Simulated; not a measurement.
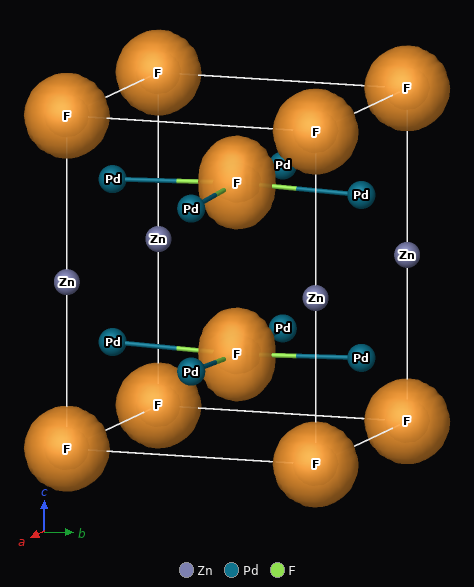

*ZnPd4F3. Isosurface of the ELF at 0.75 (orange), seen slightly off an axis. Only the valence region is drawn (cores and ρ < 0.01 e/Å³ removed). Sticks mark near contacts.*

Space group P4/mmm; a cell that goes back to a database of computed crystals (as listed there, or changed since), not necessarily the ambient phase; a generated structure, not necessarily the stable one; computed without spin polarisation.

Theory: DFT PBE, scalar-relativistic, plane waves, PAW.

In a PAW calculation such maps are meaningful between the atoms, not at the nuclei.

> Where are the electrons localised?

At this value the surface marks out three regions wrapped around F (the valence shell of each), counted in one cell of 8 atoms. Any copies at cell faces, edges or corners count once.

Values along some short contacts:
Pd–F (2.24 Å): the ELF is about 0.10 at the midpoint; no shared electron pair shows on this line. Zn–Pd (2.63 Å): the ELF is about 0.25 at the midpoint; no shared electron pair shows on this line.

Run time: the PBE cell relaxation behind this (8 atoms in its input) needed 1.7 min (wall time) on one thread of Intel Xeon 6975P-C (Granite Rapids), with a peak memory of 0.66 GiB. The host was shared, and the program was a development build.
